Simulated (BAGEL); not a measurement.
**Si2H5 (SMILES [SiH2][SiH3]) at UHF/def2-SVPD (density fitting with qzvpp-jkfit)**

What is the vertical ionisation energy of Si2H5 at UHF/def2-SVPD (density fitting with qzvpp-jkfit)? 

Program for the calculation: BAGEL 1.2.2.

### 1 Starting point

The species is Si2H5 (7 atoms), meant as a doublet with charge 0. As SMILES, `[SiH2][SiH3]`. The shape is that of a PBE0-D4/def2-TZVP optimisation.

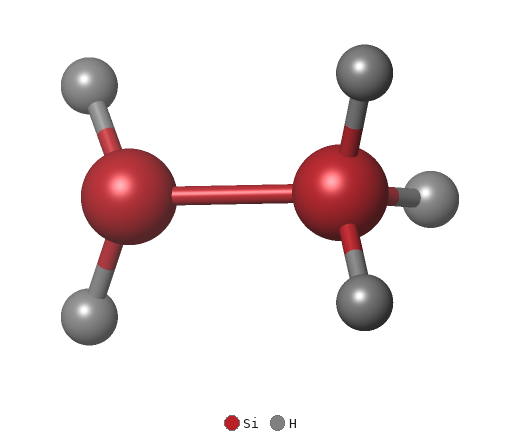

The structure, seen from a chosen angle (silicon red, hydrogen grey).

### 2 The energy at UHF/def2-SVPD (density fitting with qzvpp-jkfit)

hf.json

```json
{ "bagel": [

{
  "title": "molecule",
  "basis": "def2-svpd.json",
  "df_basis": "qzvpp-jkfit",
  "angstrom": true,
  "geometry": [
    { "atom": "Si", "xyz": [   -0.209600,   -1.361200,   -0.191100 ] },
    { "atom": "Si", "xyz": [    0.357900,    0.889200,   -0.062000 ] },
    { "atom": "H", "xyz": [   -0.002600,   -2.123900,    1.070300 ] },
    { "atom": "H", "xyz": [   -1.573600,   -1.624600,   -0.725600 ] },
    { "atom": "H", "xyz": [    0.210000,    1.502800,   -1.408000 ] },
    { "atom": "H", "xyz": [   -0.495800,    1.643100,    0.898600 ] },
    { "atom": "H", "xyz": [    1.774900,    1.006800,    0.372200 ] }
  ]
},
{
  "title": "uhf",
  "nopen": 1
},
{
  "title": "print",
  "file": "orbitals.molden",
  "orbitals": true
}

]}
```

The basis set def2-SVPD is read from a file made from the Basis Set Exchange's data (not shown).

Command:

```console
$ BAGEL_NUM_THREADS=1 BAGEL hf.json > hf.out
```

Standard output:

```text
* using 1 threads per process

  ===============================================================
  ===============================================================

  *** Geometry ***

  { "atom" : "Si", "xyz" : [     -0.396087,     -2.572295,     -0.361127 ] },
  { "atom" : "Si", "xyz" : [      0.676333,      1.680344,     -0.117163 ] },
  { "atom" : "H", "xyz" : [     -0.004913,     -4.013589,      2.022574 ] },
  { "atom" : "H", "xyz" : [     -2.973673,     -3.070049,     -1.371185 ] },
  { "atom" : "H", "xyz" : [      0.396842,      2.839880,     -2.660734 ] },
  { "atom" : "H", "xyz" : [     -0.936926,      3.105009,      1.698108 ] },
  { "atom" : "H", "xyz" : [      3.354075,      1.902576,      0.703356 ] },

  Number of auxiliary basis functions:      346

  Since a DF basis is specified, we compute 2- and 3-index integrals:
    o Being stored without compression. Storage requirement is 0.021 GB

  Number of basis functions:       88
  Number of electrons      :       33

    * METHOD: MOLECULE                             0.09

  *** Open-shell HF ***

  === Nuclear Repulsion ===
    82.7973840228

      * DIIS with orbital gradients will be used.

  === UHF iteration (def2-svpd.json) ===
      0       -580.48923543          0.01698218           0.05
      1       -580.54081466          0.00538438           0.05
      2       -580.54692085          0.00207890           0.05
      3       -580.54816640          0.00048247           0.05
      4       -580.54825897          0.00021213           0.05
      5       -580.54828926          0.00004877           0.05
      6       -580.54829235          0.00001443           0.05
      7       -580.54829273          0.00000685           0.05
      8       -580.54829282          0.00000273           0.05
      9       -580.54829283          0.00000080           0.05
     10       -580.54829283          0.00000027           0.05
     11       -580.54829283          0.00000010           0.05
     12       -580.54829283          0.00000004           0.05
     13       -580.54829283          0.00000001           0.05
     14       -580.54829283          0.00000000           0.05
    * SCF iteration converged.

    * S^2 (UHF) is 0.7584

    * Permanent dipole moment:
           (    0.010752,    -0.025728,    -0.016713) a.u.

    * METHOD: UHF                                  0.87

    * METHOD: PRINT                                0.01

  ===============================================================
```

Run time: 1.1 s. Hardware: 1 thread of Arm Neoverse V2, shared host.

### 3 The singlet cation, same level

input.json

```json
{ "bagel" : [

{
  "title" : "molecule",
  "basis" : "def2-svpd.json",
  "df_basis" : "qzvpp-jkfit",
  "angstrom" : true,
  "geometry" : [
    { "atom" : "Si", "xyz" : [      -0.209600,      -1.361200,      -0.191100 ] },
    { "atom" : "Si", "xyz" : [       0.357900,       0.889200,      -0.062000 ] },
    { "atom" : "H", "xyz" : [      -0.002600,      -2.123900,       1.070300 ] },
    { "atom" : "H", "xyz" : [      -1.573600,      -1.624600,      -0.725600 ] },
    { "atom" : "H", "xyz" : [       0.210000,       1.502800,      -1.408000 ] },
    { "atom" : "H", "xyz" : [      -0.495800,       1.643100,       0.898600 ] },
    { "atom" : "H", "xyz" : [       1.774900,       1.006800,       0.372200 ] }
  ]
},

{
  "title" : "hf",
  "charge" : 1
},

{
  "title" : "print",
  "file" : "orbitals.molden",
  "orbitals" : true
}

]}
```

The basis set def2-SVPD is read from a file made from the Basis Set Exchange's data (not shown).

Command:

```console
$ BAGEL_NUM_THREADS=1 BAGEL input.json > input.out
```

Standard output:

```text
* using 1 threads per process

  ===============================================================
  ===============================================================

  *** Geometry ***

  { "atom" : "Si", "xyz" : [     -0.396087,     -2.572295,     -0.361127 ] },
  { "atom" : "Si", "xyz" : [      0.676333,      1.680344,     -0.117163 ] },
  { "atom" : "H", "xyz" : [     -0.004913,     -4.013589,      2.022574 ] },
  { "atom" : "H", "xyz" : [     -2.973673,     -3.070049,     -1.371185 ] },
  { "atom" : "H", "xyz" : [      0.396842,      2.839880,     -2.660734 ] },
  { "atom" : "H", "xyz" : [     -0.936926,      3.105009,      1.698108 ] },
  { "atom" : "H", "xyz" : [      3.354075,      1.902576,      0.703356 ] },

  Number of auxiliary basis functions:      346

  Since a DF basis is specified, we compute 2- and 3-index integrals:
    o Being stored without compression. Storage requirement is 0.021 GB

  Number of basis functions:       88
  Number of electrons      :       33

    * METHOD: MOLECULE                             0.09

  *** RHF ***

  === Nuclear Repulsion ===
    82.7973840228

      * DIIS with orbital gradients will be used.

  === RHF iteration (def2-svpd.json) ===
      0       -580.16807339          0.01260322           0.03
      1       -580.25216892          0.00298635           0.02
      2       -580.25791030          0.00093589           0.02
      3       -580.25849082          0.00017620           0.02
      4       -580.25852005          0.00005181           0.02
      5       -580.25852361          0.00001752           0.02
      6       -580.25852410          0.00000571           0.02
      7       -580.25852415          0.00000132           0.02
      8       -580.25852415          0.00000028           0.02
      9       -580.25852415          0.00000007           0.02
     10       -580.25852415          0.00000002           0.03
     11       -580.25852415          0.00000001           0.03
    * SCF iteration converged.

    * Permanent dipole moment:
           (    0.148422,     1.362222,     0.248559) a.u.

    * METHOD: HF                                   0.37

    * METHOD: PRINT                                0.01

  ===============================================================
```

It took 0.6 s on 1 thread of Arm Neoverse V2, shared host.

### 4 Results

At UHF/def2-SVPD (density fitting with qzvpp-jkfit):

| quantity | value |
| --- | --- |
| doublet Si2H5: total energy | -580.54829 Eh |
| doublet Si2H5: dipole moment | 0.08 D |
| doublet Si2H5: ⟨S²⟩ | 0.758 |
| singlet cation: total energy | -580.25852 Eh |
| singlet cation: HOMO energy | -17.61 eV |
| singlet cation: LUMO energy | -6.98 eV |
| singlet cation: HOMO–LUMO gap | 10.63 eV |
| vertical ionisation energy (to the singlet cation) | 7.885 eV |

What this shows: The vertical ionisation energy comes to 7.89 eV (761 kJ/mol).
